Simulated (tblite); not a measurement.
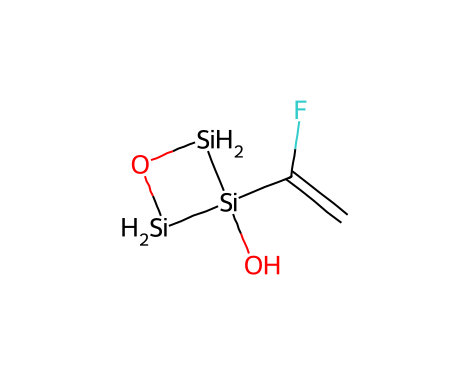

Figure made from data computed with tblite.

2D structure.

Write the SMILES.

C=C(F)[Si]1(O)[SiH2]O[SiH2]1

Give the formula, hydrogens included.

C2H7FO2Si3.

An optimisation with GFN2-xTB gave a structure of which point group?

Cs. Other conformers may differ.

Run time: the GFN2-xTB harmonic vibrations run behind this (15 atoms in its input) took 0.77 s of wall time on one thread of Arm Neoverse V1, with a peak memory of 0.17 GiB. The host was shared, so the time is rough.
